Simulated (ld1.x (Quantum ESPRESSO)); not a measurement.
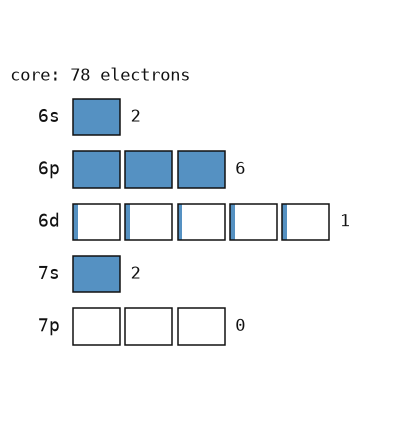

The valence shells of the reference configuration: a box for each of the 2l + 1 orbitals, shaded by the share of the shell that is filled, with the electron count at the right.

**Run report: Ac, pseudopotential generation (part 1 of 2)**

System: actinium (Ac, Z = 89), core [Xe] 4f14 5d10, reference valence 6s2 6p6 6d1 7s2 7p0, valence charge 11.
Method: TM potential, PBE, scalar-relativistic, made with ld1.x (Quantum ESPRESSO) 7.5.

Input file:
```
 &input
   title='Ac', zed=89., rel=1, dft='PBE', iswitch=3,
   config='[Rn] 5f-2 6d1 7s2 7p0',
   nld=4, rlderiv=4.20, eminld=-5.0, emaxld=5.0, deld=0.02
 /
 &inputp
   pseudotype=2, tm=.true., lloc=2,
   nlcc=.false.,
   file_pseudopw='Ac.UPF', file_wfcaegen='ae.wfc', file_wfcncgen='nc.wfc', file_beta='beta', file_chi='chi'
 /
4
6S  1  0   2.00   0.00  1.85  1.85  0.0
6P  2  1   6.00   0.00  1.75  1.75  0.0
5F  4  3  -2.00   0.01  2.90  2.90  0.0
6D  3  2   1.00   0.00  3.85  3.85  0.0
 &test
   configts(1)='6s2 6p6 6d1 7s2 7p0'
 /
```

Input of the test run:
```
 &input
   title='Ac', zed=89., rel=1, dft='PBE', iswitch=2,
   config='[Rn] 5f-2 6d1 7s2 7p0'
 /
 &test
   file_pseudo='Ac.UPF', nconf=8,
   configts(1)='6s2 6p6 6d1 7s2 7p0',
   configts(2)='6s2 6p6 6d1 7s1 7p0',
   configts(3)='6s2 6p6 6d1 7s0 7p0',
   configts(4)='6s2 6p6 6d0 7s0 7p0',
   configts(5)='6s2 6p6 6d0 7s2 7p1',
   configts(6)='6s2 6p6 6d1 7s0 7p2',
   configts(7)='6s2 6p6 6d1 7s1 7p1',
   configts(8)='6s1 6p6 6d1 7s2 7p0'
 /
```

Hardware: 1 CPU thread, shared host.

Run as:
```bash
ld1.x < Ac.in > Ac.out
```

Output:
```
     Program LD1 v.7.5
     --------------------------- All-electron run ----------------------------

     Ac
     scalar relativistic calculation

     atomic number is 89.00
     dft =PBE   lsd =0 sic =0 latt =0  beta=0.20 tr2=1.0E-14
     Exchange-correlation= PBE
                           (   1   4   3   4   0   0   0)
     mesh =1289 r(mesh) = 100.62127 a.u. xmin = -7.00 dx = 0.01250
     1 Ry =  13.60569312 eV, c = 137.03599908

     n l     nl                  e(Ry)          e(Ha)          e(eV)
     1 0     1S 1( 2.00)     -7873.5173     -3936.7586   -107124.6601
     2 0     2S 1( 2.00)     -1453.4931      -726.7466    -19775.7817
     2 1     2P 1( 6.00)     -1219.9261      -609.9631    -16597.9405
     3 0     3S 1( 2.00)      -362.4540      -181.2270     -4931.4373
     3 1     3P 1( 6.00)      -297.0770      -148.5385     -4041.9378
     4 0     4S 1( 2.00)       -90.0625       -45.0313     -1225.3629
     4 1     4P 1( 6.00)       -68.6904       -34.3452      -934.5801
     3 2     3D 1(10.00)      -237.6221      -118.8111     -3233.0140
     5 0     5S 1( 2.00)       -19.3143        -9.6571      -262.7838
     5 1     5P 1( 6.00)       -12.8720        -6.4360      -175.1327
     4 2     4D 1(10.00)       -46.2487       -23.1244      -629.2460
     6 0     6S 1( 2.00)        -2.9832        -1.4916       -40.5879
     5 2     5D 1(10.00)        -5.8894        -2.9447       -80.1288
     4 3     4F 1(14.00)       -22.1056       -11.0528      -300.7615
     6 1     6P 1( 6.00)        -1.4789        -0.7394       -20.1211
     6 2     6D 1( 1.00)        -0.1655        -0.0828        -2.2521
     7 0     7S 1( 2.00)        -0.2899        -0.1450        -3.9448
     7 1     7P 1( 0.00)        -0.0870        -0.0435        -1.1843

     final scf error:  8.0E-15 reached in  30 iterations

     Etot =  -51407.762214 Ry,  -25703.881107 Ha, -699438.236826 eV

     Ekin =   59735.427838 Ry,   29867.713919 Ha,  812741.899737 eV
     Encl = -129524.662602 Ry,  -64762.331301 Ha,-1762272.811219 eV
     Eh   =   19271.067127 Ry,    9635.533563 Ha,  262196.225477 eV
     Exc  =    -889.594577 Ry,    -444.797289 Ha,  -12103.550820 eV

     normalization and overlap integrals

     s(1S/1S) =  1.000000  <r> =   0.0143  <r2> =    0.0003  r(max) =   0.0086
     s(2S/2S) =  1.000000  <r> =   0.0602  <r2> =    0.0043  r(max) =   0.0510
     s(2P/2P) =  1.000000  <r> =   0.0556  <r2> =    0.0038  r(max) =   0.0428
     s(3S/3S) =  1.000000  <r> =   0.1552  <r2> =    0.0276  r(max) =   0.1439
     s(3P/3P) =  1.000000  <r> =   0.1588  <r2> =    0.0293  r(max) =   0.1457
     s(4S/4S) =  1.000000  <r> =   0.3376  <r2> =    0.1286  r(max) =   0.3203
     s(4P/4P) =  1.000000  <r> =   0.3625  <r2> =    0.1492  r(max) =   0.3409
     s(3D/3D) =  1.000000  <r> =   0.1442  <r2> =    0.0243  r(max) =   0.1193
     s(5S/5S) =  1.000000  <r> =   0.7140  <r2> =    0.5696  r(max) =   0.6780
     s(5P/5P) =  1.000000  <r> =   0.8047  <r2> =    0.7266  r(max) =   0.7493
     s(4D/4D) =  1.000000  <r> =   0.3773  <r2> =    0.1639  r(max) =   0.3452
     s(6S/6S) =  1.000000  <r> =   1.5994  <r2> =    2.8576  r(max) =   1.4533
     s(5D/5D) =  1.000000  <r> =   0.9607  <r2> =    1.0495  r(max) =   0.8597
     s(4F/4F) =  1.000000  <r> =   0.3787  <r2> =    0.1688  r(max) =   0.3009
     s(6P/6P) =  1.000000  <r> =   1.9756  <r2> =    4.3956  r(max) =   1.7531
     s(6D/6D) =  1.000000  <r> =   3.5567  <r2> =   15.1206  r(max) =   2.6482
     s(7S/7S) =  1.000000  <r> =   4.3386  <r2> =   21.2421  r(max) =   3.7579
     s(7P/7P) =  1.000000  <r> =   6.3304  <r2> =   45.8454  r(max) =   5.2011

     ------------------------ End of All-electron run ------------------------

     --------------------- Generating NC pseudopotential ---------------------

      Generating local pot.: lloc=2, matching radius rcloc =   3.8500

      Wfc   6S  rcut= 1.843  Using Troullier-Martins method

      Wfc   6P  rcut= 1.753  Using Troullier-Martins method

      Wfc   5F  rcut= 2.890  Using Troullier-Martins method

     ------------------- End of pseudopotential generation -------------------

     --------------------------- All-electron run ----------------------------

     Ac
     scalar relativistic calculation

     atomic number is 89.00
     dft =PBE   lsd =0 sic =0 latt =0  beta=0.20 tr2=1.0E-14
     Exchange-correlation= PBE
                           (   1   4   3   4   0   0   0)
     mesh =1289 r(mesh) = 100.62127 a.u. xmin = -7.00 dx = 0.01250
     1 Ry =  13.60569312 eV, c = 137.03599908

     n l     nl                  e(Ry)          e(Ha)          e(eV)
     1 0     1S 1( 2.00)     -7873.5173     -3936.7586   -107124.6601
     2 0     2S 1( 2.00)     -1453.4931      -726.7466    -19775.7817
     2 1     2P 1( 6.00)     -1219.9261      -609.9631    -16597.9405
     3 0     3S 1( 2.00)      -362.4540      -181.2270     -4931.4373
     3 1     3P 1( 6.00)      -297.0770      -148.5385     -4041.9378
     4 0     4S 1( 2.00)       -90.0625       -45.0313     -1225.3629
     4 1     4P 1( 6.00)       -68.6904       -34.3452      -934.5801
     3 2     3D 1(10.00)      -237.6221      -118.8111     -3233.0140
     5 0     5S 1( 2.00)       -19.3143        -9.6571      -262.7838
     5 1     5P 1( 6.00)       -12.8720        -6.4360      -175.1327
     4 2     4D 1(10.00)       -46.2487       -23.1244      -629.2460
     6 0     6S 1( 2.00)        -2.9832        -1.4916       -40.5879
     5 2     5D 1(10.00)        -5.8894        -2.9447       -80.1288
     4 3     4F 1(14.00)       -22.1056       -11.0528      -300.7615
     6 1     6P 1( 6.00)        -1.4789        -0.7394       -20.1211
     6 2     6D 1( 1.00)        -0.1655        -0.0828        -2.2521
     7 0     7S 1( 2.00)        -0.2899        -0.1450        -3.9448
     7 1     7P 1( 0.00)        -0.0870        -0.0435        -1.1843

     final scf error:  8.0E-15 reached in  30 iterations

     Etot =  -51407.762214 Ry,  -25703.881107 Ha, -699438.236826 eV

     Ekin =   59735.427838 Ry,   29867.713919 Ha,  812741.899737 eV
     Encl = -129524.662602 Ry,  -64762.331301 Ha,-1762272.811219 eV
     Eh   =   19271.067127 Ry,    9635.533563 Ha,  262196.225477 eV
     Exc  =    -889.594577 Ry,    -444.797289 Ha,  -12103.550820 eV

     normalization and overlap integrals

     s(1S/1S) =  1.000000  <r> =   0.0143  <r2> =    0.0003  r(max) =   0.0086
     s(2S/2S) =  1.000000  <r> =   0.0602  <r2> =    0.0043  r(max) =   0.0510
     s(2P/2P) =  1.000000  <r> =   0.0556  <r2> =    0.0038  r(max) =   0.0428
     s(3S/3S) =  1.000000  <r> =   0.1552  <r2> =    0.0276  r(max) =   0.1439
     s(3P/3P) =  1.000000  <r> =   0.1588  <r2> =    0.0293  r(max) =   0.1457
     s(4S/4S) =  1.000000  <r> =   0.3376  <r2> =    0.1286  r(max) =   0.3203
     s(4P/4P) =  1.000000  <r> =   0.3625  <r2> =    0.1492  r(max) =   0.3409
     s(3D/3D) =  1.000000  <r> =   0.1442  <r2> =    0.0243  r(max) =   0.1193
     s(5S/5S) =  1.000000  <r> =   0.7140  <r2> =    0.5696  r(max) =   0.6780
     s(5P/5P) =  1.000000  <r> =   0.8047  <r2> =    0.7266  r(max) =   0.7493
     s(4D/4D) =  1.000000  <r> =   0.3773  <r2> =    0.1639  r(max) =   0.3452
     s(6S/6S) =  1.000000  <r> =   1.5994  <r2> =    2.8576  r(max) =   1.4533
     s(5D/5D) =  1.000000  <r> =   0.9607  <r2> =    1.0495  r(max) =   0.8597
     s(4F/4F) =  1.000000  <r> =   0.3787  <r2> =    0.1688  r(max) =   0.3009
     s(6P/6P) =  1.000000  <r> =   1.9756  <r2> =    4.3956  r(max) =   1.7531
     s(6D/6D) =  1.000000  <r> =   3.5567  <r2> =   15.1206  r(max) =   2.6482
     s(7S/7S) =  1.000000  <r> =   4.3386  <r2> =   21.2421  r(max) =   3.7579
     s(7P/7P) =  1.000000  <r> =   6.3304  <r2> =   45.8454  r(max) =   5.2011

     ------------------------ End of All-electron run ------------------------

     Computing logarithmic derivative in   4.17926

       Warning: n=1, l=0 expected 0 nodes, found 1
       Setting wfc to zero for this iteration
       (This warning will only be printed once per wavefunction)

       Warning: n=2, l=1 expected 0 nodes, found 1
       Setting wfc to zero for this iteration
       (This warning will only be printed once per wavefunction)

     Computing logarithmic derivative in   4.17926
     Computing the partial wave expansion
     R is outside the sphere for l=    0 j= 0.00
     R is outside the sphere for l=    1 j= 0.00
       no projector for channel:   2
     R is outside the sphere for l=    3 j= 0.00

     ---------------------- Testing the pseudopotential ----------------------

     Ac
     scalar relativistic calculation

     atomic number is 89.00   valence charge is 11.00
     dft =PBE   lsd =0 sic =0 latt =0  beta=0.20 tr2=1.0E-14
     mesh =1289 r(mesh) = 100.62127 xmin = -7.00 dx = 0.01250

     n l     nl             e AE (Ry)        e PS (Ry)    De AE-PS (Ry)
     1 0     6S   1( 2.00)       -2.98315       -2.98317        0.00001
     2 1     6P   1( 6.00)       -1.47887       -1.47888        0.00001
     3 2     6D   1( 1.00)       -0.16552       -0.16552        0.00000
     2 0     7S   1( 2.00)       -0.28994       -0.36280        0.07286  !
     3 1     7P   1( 0.00)       -0.08705       -0.08934        0.00230

     eps = 6.0E-15  iter = 25

     Etot =  -51407.762214 Ry,  -25703.881107 Ha, -699438.236826 eV
     Etotps =   -61.147598 Ry,     -30.573799 Ha,    -831.955456 eV

     Ekin =      14.052046 Ry,       7.026023 Ha,     191.187822 eV
     Encl =    -109.557501 Ry,     -54.778750 Ha,   -1490.605733 eV
     Ehrt =      47.750526 Ry,      23.875263 Ha,     649.679009 eV
     Ecxc =      -7.848067 Ry,      -3.924033 Ha,    -106.778389 eV
     Epseu=      -5.544603 Ry,      -2.772301 Ha,     -75.438166 eV

     ---------------------- End of pseudopotential test ----------------------
```

Output of the test run (extracts):
```
     ---------------------- Testing the pseudopotential ----------------------

     Ac
     scalar relativistic calculation

     atomic number is 89.00   valence charge is 11.00
     dft =PBE   lsd =0 sic =0 latt =0  beta=0.20 tr2=1.0E-14
     mesh =1289 r(mesh) = 100.62127 xmin = -7.00 dx = 0.01250

     n l     nl             e AE (Ry)        e PS (Ry)    De AE-PS (Ry)
     1 0     6S   1( 2.00)       -2.98315       -2.98317        0.00001
     2 1     6P   1( 6.00)       -1.47887       -1.47888        0.00001
     3 2     6D   1( 1.00)       -0.16552       -0.16552        0.00000
     2 0     7S   1( 2.00)       -0.28994       -0.36280        0.07286  !
     3 1     7P   1( 0.00)       -0.08705       -0.08934        0.00230

     eps = 5.9E-15  iter = 25

     Etot =  -51407.762214 Ry,  -25703.881107 Ha, -699438.236826 eV
     Etotps =   -61.147598 Ry,     -30.573799 Ha,    -831.955456 eV

     Ekin =      14.052046 Ry,       7.026023 Ha,     191.187822 eV
     Encl =    -109.557501 Ry,     -54.778750 Ha,   -1490.605733 eV
     Ehrt =      47.750526 Ry,      23.875263 Ha,     649.679009 eV
     Ecxc =      -7.848067 Ry,      -3.924033 Ha,    -106.778389 eV
     Epseu=      -5.544603 Ry,      -2.772301 Ha,     -75.438166 eV

     ---------------------- End of pseudopotential test ----------------------

     ---------------------- Testing the pseudopotential ----------------------

     Ac
     scalar relativistic calculation

     atomic number is 89.00   valence charge is 11.00
     dft =PBE   lsd =0 sic =0 latt =0  beta=0.20 tr2=1.0E-14
     mesh =1289 r(mesh) = 100.62127 xmin = -7.00 dx = 0.01250

     n l     nl             e AE (Ry)        e PS (Ry)    De AE-PS (Ry)
     1 0     6S   1( 2.00)       -3.40813       -3.47452        0.06640  !
     2 1     6P   1( 6.00)       -1.90167       -1.95757        0.05590  !
     3 2     6D   1( 1.00)       -0.54736       -0.58069        0.03334  !
     2 0     7S   1( 1.00)       -0.63738       -0.76780        0.13043  !
     3 1     7P   1( 0.00)       -0.37786       -0.39922        0.02136  !

     eps = 3.0E-15  iter = 21

     Etot =  -51407.302175 Ry,  -25703.651087 Ha, -699431.977668 eV
     Etotps =   -60.588320 Ry,     -30.294160 Ha,    -824.346092 eV
     dEtot_ae =       0.460040 Ry
     dEtot_ps =       0.559278 Ry,   Delta E=      -0.099238 Ry

     Ekin =      13.852452 Ry,       6.926226 Ha,     188.472213 eV
     Encl =    -104.112019 Ry,     -52.056009 Ha,   -1416.516178 eV
     Ehrt =      42.774308 Ry,      21.387154 Ha,     581.974107 eV
     Ecxc =      -7.523884 Ry,      -3.761942 Ha,    -102.367660 eV
     Epseu=      -5.579177 Ry,      -2.789589 Ha,     -75.908575 eV

     ---------------------- End of pseudopotential test ----------------------

     ---------------------- Testing the pseudopotential ----------------------

     Ac
     scalar relativistic calculation

     atomic number is 89.00   valence charge is 11.00
     dft =PBE   lsd =0 sic =0 latt =0  beta=0.20 tr2=1.0E-14
     mesh =1289 r(mesh) = 100.62127 xmin = -7.00 dx = 0.01250

     n l     nl             e AE (Ry)        e PS (Ry)    De AE-PS (Ry)
     1 0     6S   1( 2.00)       -3.90100       -4.08088        0.17988  !
     2 1     6P   1( 6.00)       -2.38775       -2.53632        0.14858  !
     3 2     6D   1( 1.00)       -0.98186       -1.07407        0.09221  !
     2 0     7S   1( 0.00)       -1.02311       -1.22799        0.20488  !
     3 1     7P   1( 0.00)       -0.70823       -0.76950        0.06127  !

     eps = 6.0E-15  iter = 22

     Etot =  -51406.475331 Ry,  -25703.237666 Ha, -699420.727891 eV
     Etotps =   -59.592172 Ry,     -29.796086 Ha,    -810.792809 eV
     dEtot_ae =       1.286883 Ry
     dEtot_ps =       1.555426 Ry,   Delta E=      -0.268543 Ry

     Ekin =      13.341643 Ry,       6.670822 Ha,     181.522305 eV
     Encl =     -97.369442 Ry,     -48.684721 Ha,   -1324.778746 eV
     Ehrt =      37.244757 Ry,      18.622379 Ha,     506.740738 eV
     Ecxc =      -7.154190 Ry,      -3.577095 Ha,     -97.337711 eV
     Epseu=      -5.654941 Ry,      -2.827471 Ha,     -76.939396 eV

     ---------------------- End of pseudopotential test ----------------------

     ---------------------- Testing the pseudopotential ----------------------

     Ac
     scalar relativistic calculation

     atomic number is 89.00   valence charge is 11.00
     dft =PBE   lsd =0 sic =0 latt =0  beta=0.20 tr2=1.0E-14
     mesh =1289 r(mesh) = 100.62127 xmin = -7.00 dx = 0.01250

     n l     nl             e AE (Ry)        e PS (Ry)    De AE-PS (Ry)
     1 0     6S   1( 2.00)       -4.56986       -4.76792        0.19806  !
     2 1     6P   1( 6.00)       -3.03126       -3.19826        0.16700  !
     3 2     6D   1( 0.00)       -1.53791       -1.65031        0.11240  !
     2 0     7S   1( 0.00)       -1.49917       -1.78706        0.28789  !
     3 1     7P   1( 0.00)       -1.10854       -1.19107        0.08253  !

     eps = 5.6E-16  iter = 15

     Etot =  -51405.219910 Ry,  -25702.609955 Ha, -699403.647020 eV
     Etotps =   -58.234411 Ry,     -29.117205 Ha,    -792.319521 eV
     dEtot_ae =       2.542304 Ry
     dEtot_ps =       2.913187 Ry,   Delta E=      -0.370884 Ry

     Ekin =      12.271408 Ry,       6.135704 Ha,     166.961016 eV
     Encl =     -89.629543 Ry,     -44.814771 Ha,   -1219.472050 eV
     Ehrt =      31.447455 Ry,      15.723728 Ha,     427.864427 eV
     Ecxc =      -6.594536 Ry,      -3.297268 Ha,     -89.723240 eV
     Epseu=      -5.729195 Ry,      -2.864598 Ha,     -77.949674 eV

     ---------------------- End of pseudopotential test ----------------------

     ---------------------- Testing the pseudopotential ----------------------

     Ac
     scalar relativistic calculation

     atomic number is 89.00   valence charge is 11.00
     dft =PBE   lsd =0 sic =0 latt =0  beta=0.20 tr2=1.0E-14
     mesh =1289 r(mesh) = 100.62127 xmin = -7.00 dx = 0.01250

     n l     nl             e AE (Ry)        e PS (Ry)    De AE-PS (Ry)
     1 0     6S   1( 2.00)       -3.15573       -3.13843       -0.01730  !
     2 1     6P   1( 6.00)       -1.63919       -1.62874       -0.01044  !
     3 2     6D   1( 0.00)       -0.27350       -0.27202       -0.00148
     2 0     7S   1( 2.00)       -0.37223       -0.45886        0.08663  !
     3 1     7P   1( 1.00)       -0.14244       -0.14866        0.00621  !

     eps = 9.1E-15  iter = 26

     Etot =  -51407.657733 Ry,  -25703.828866 Ha, -699436.815285 eV
     Etotps =   -61.048319 Ry,     -30.524160 Ha,    -830.604698 eV
     dEtot_ae =       0.104481 Ry
     dEtot_ps =       0.099279 Ry,   Delta E=       0.005202 Ry

     Ekin =      13.777192 Ry,       6.888596 Ha,     187.448248 eV
     Encl =    -107.759639 Ry,     -53.879819 Ha,   -1466.144579 eV
     Ehrt =      46.204211 Ry,      23.102106 Ha,     628.640321 eV
     Ecxc =      -7.651526 Ry,      -3.825763 Ha,    -104.104321 eV
     Epseu=      -5.618557 Ry,      -2.809279 Ha,     -76.444368 eV

     ---------------------- End of pseudopotential test ----------------------

     ---------------------- Testing the pseudopotential ----------------------

     Ac
     scalar relativistic calculation

     atomic number is 89.00   valence charge is 11.00
     dft =PBE   lsd =0 sic =0 latt =0  beta=0.20 tr2=1.0E-14
     mesh =1289 r(mesh) = 100.62127 xmin = -7.00 dx = 0.01250

     n l     nl             e AE (Ry)        e PS (Ry)    De AE-PS (Ry)
     1 0     6S   1( 2.00)       -3.16915       -3.30285        0.13370  !
     2 1     6P   1( 6.00)       -1.65929       -1.76353        0.10424  !
     3 2     6D   1( 1.00)       -0.29579       -0.34808        0.05229  !
     2 0     7S   1( 0.00)       -0.39042       -0.50755        0.11713  !
     3 1     7P   1( 2.00)       -0.16637       -0.19348        0.02711  !

     eps = 1.1E-15  iter = 17

     Etot =  -51407.334222 Ry,  -25703.667111 Ha, -699432.413693 eV
     Etotps =   -60.539060 Ry,     -30.269530 Ha,    -823.675878 eV
     dEtot_ae =       0.427992 Ry
     dEtot_ps =       0.608538 Ry,   Delta E=      -0.180545 Ry

     Ekin =      13.907759 Ry,       6.953879 Ha,     189.224700 eV
     Encl =    -106.006453 Ry,     -53.003227 Ha,   -1442.291271 eV
     Ehrt =      44.862414 Ry,      22.431207 Ha,     610.384236 eV
     Ecxc =      -7.619191 Ry,      -3.809595 Ha,    -103.664374 eV
     Epseu=      -5.683589 Ry,      -2.841795 Ha,     -77.329169 eV

     ---------------------- End of pseudopotential test ----------------------

     ---------------------- Testing the pseudopotential ----------------------

     Ac
     scalar relativistic calculation

     atomic number is 89.00   valence charge is 11.00
     dft =PBE   lsd =0 sic =0 latt =0  beta=0.20 tr2=1.0E-14
     mesh =1289 r(mesh) = 100.62127 xmin = -7.00 dx = 0.01250

     n l     nl             e AE (Ry)        e PS (Ry)    De AE-PS (Ry)
     1 0     6S   1( 2.00)       -3.07975       -3.13788        0.05813  !
     2 1     6P   1( 6.00)       -1.57304       -1.61889        0.04585  !
     3 2     6D   1( 1.00)       -0.23470       -0.25841        0.02371  !
     2 0     7S   1( 1.00)       -0.34470       -0.45134        0.10663  !
     3 1     7P   1( 1.00)       -0.13029       -0.14496        0.01467  !

     eps = 4.7E-15  iter = 19

     Etot =  -51407.553484 Ry,  -25703.776742 Ha, -699435.396902 eV
     Etotps =   -60.857848 Ry,     -30.428924 Ha,    -828.013209 eV
     dEtot_ae =       0.208731 Ry
     dEtot_ps =       0.289750 Ry,   Delta E=      -0.081019 Ry

     Ekin =      14.000702 Ry,       7.000351 Ha,     190.489255 eV
     Encl =    -107.845285 Ry,     -53.922642 Ha,   -1467.309849 eV
     Ehrt =      46.300072 Ry,      23.150036 Ha,     629.944567 eV
     Ecxc =      -7.713764 Ry,      -3.856882 Ha,    -104.951102 eV
     Epseu=      -5.599574 Ry,      -2.799787 Ha,     -76.186079 eV
```

(Continued in part 2.) Outcome of the run: generated; the pseudo-atom misses its reference levels by up to 0.99 eV (7s, which has no pseudo-wave of its own); ld1.x warns of wrong node counts.

Timing: the run behind this took 2.1 s of wall time on one thread (processor not recorded).
